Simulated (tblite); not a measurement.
Frequency calculation, with input and output: C₆H₁₈BNSi

System: C₆H₁₈BNSi, SMILES CCCCN([SiH3])B(C)C.
Method: GFN2-xTB harmonic vibrations, gas phase (tblite 0.8.0).

It belongs to a series of runs on one base structure; here: H on C replaced by nPr.

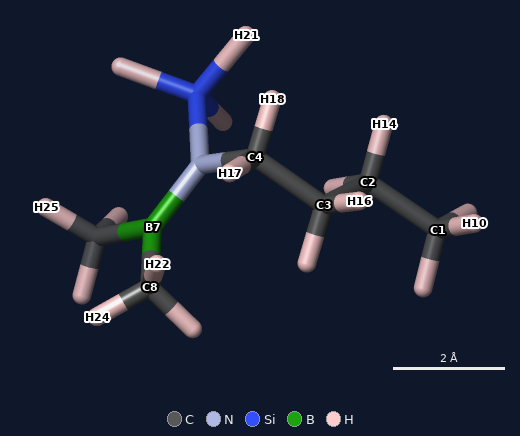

**Figure 1.** The structure (stick view, seen at a tilt; atoms are numbered from 1 in the order of the input).

## The input
```
{"job": {"kind": "ir", "xc": "GFN2-xTB", "basis": "xTB"}, "charge": 0, "multiplicity": 1}
C      3.387371    -0.457129    -0.633032
C      2.031725     0.218398    -0.801618
C      1.438964     0.639802     0.539251
C      0.095061     1.360220     0.396731
N     -0.951901     0.505613    -0.150638
Si    -1.344322     0.696873    -1.846043
B     -1.611767    -0.429311     0.676601
C     -1.370167    -0.517295     2.247663
C     -2.679133    -1.422904     0.045326
H      4.098151     0.223721    -0.169228
H      3.299142    -1.339351    -0.002467
H      3.785185    -0.763249    -1.597838
H      1.343746    -0.469965    -1.295065
H      2.140500     1.096713    -1.442266
H      1.303395    -0.242700     1.165932
H      2.135153     1.311311     1.048185
H     -0.214206     1.725004     1.380160
H      0.231171     2.232113    -0.247809
H     -2.783964     0.926971    -1.984334
H     -0.928079    -0.477954    -2.621334
H     -0.611700     1.872132    -2.323302
H     -1.209698     0.447271     2.725404
H     -0.493251    -1.123017     2.474027
H     -2.210466    -0.992095     2.750125
H     -3.659326    -0.946922     0.026004
H     -2.788608    -2.334600     0.629575
H     -2.452871    -1.713227    -0.977848
```

The first line tells a small driver script what to run in tblite; the rest is the geometry in Å.

Run as:
```bash
OMP_NUM_THREADS=1 python <driver script> task.json out
```

## Output
```
mode    cm-1     km/mol
  1     -59.8      0.24
  2      41.7      0.07
  3      61.6      0.08
  4      65.2      0.43
  5      89.6      0.73
  6      99.3      0.12
  7     162.0      1.57
  8     175.2      0.16
  9     226.8      1.19
 10     232.7      0.66
 11     236.1      1.45
 12     304.3      0.86
 13     333.0      1.90
 14     370.0      0.16
 15     392.9      4.08
 16     413.3      2.30
 17     515.7      2.11
 18     584.6     88.21
 19     604.2     60.45
 20     618.1     26.67
 21     749.5      2.50
 22     780.5     67.95
 23     788.1    133.07
 24     792.5    122.89
 25     793.7     46.31
 26     826.0    424.31
 27     859.8      4.55
 28     866.2      2.40
 29     901.0    100.56
 30     904.8     30.67
 31     930.2     29.77
 32     981.1      2.98
 33    1018.6      5.58
 34    1088.6      3.50
 35    1111.1     15.51
 36    1130.1     43.65
 37    1131.4     37.78
 38    1169.2    138.80
 39    1230.9     18.90
 40    1252.9     15.48
 41    1281.6      2.31
 42    1304.0     15.30
 43    1330.6    243.15
 44    1356.1    196.76
 45    1366.6      2.53
 46    1392.1     26.56
 47    1398.5     10.53
 48    1415.0      0.82
 49    1478.7      0.91
 50    1487.2      1.31
 51    1492.4      0.49
 52    1496.3      0.09
 53    1502.8      0.22
 54    1504.8      2.60
 55    1507.2      1.75
 56    1507.8      1.55
 57    1519.7      0.52
 58    2206.3    347.89
 59    2233.6    399.67
 60    2245.1    171.18
 61    2937.9     31.98
 62    2956.7     19.29
 63    2963.6     30.90
 64    2970.9     65.60
 65    2992.4     41.84
 66    2997.3     27.20
 67    3000.9      4.67
 68    3003.9     91.17
 69    3016.5     37.92
 70    3023.6     47.60
 71    3029.0     60.49
 72    3032.1     39.68
 73    3032.4     72.00
 74    3033.6     27.02
 75    3037.7     31.63
```

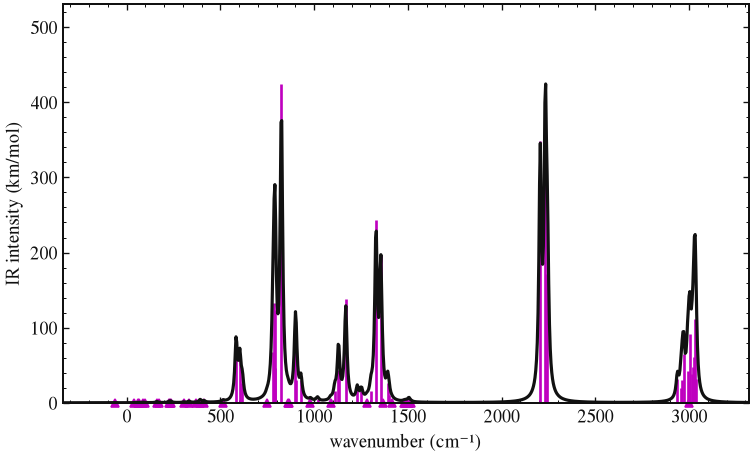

**Figure 2.** Harmonic infrared spectrum, unscaled: sticks (degenerate modes added up, dark ones marked on the axis) with a Lorentzian envelope of 16 cm⁻¹ full width, scaled to the tallest stick; imaginary modes are drawn at negative wavenumbers. 75 modes from 60i to 3038 cm⁻¹, 1 imaginary beyond 8i (60i cm⁻¹): not a clean minimum; so soft a mode can be a shallow saddle, an incomplete relaxation or noise of the force constants. The strongest line is at 826 cm⁻¹ (424 km/mol).

## Summary

```csv
quantity,value
outcome,converged
total energy,−761.0925 eV
zero-point energy,144.2260 kcal/mol
hardware,"1 CPU thread, shared host"
wall time,1.3 s
peak memory,0.18 GiB
```

Hardware: one thread of Arm Neoverse V2. The machine was shared with other jobs.
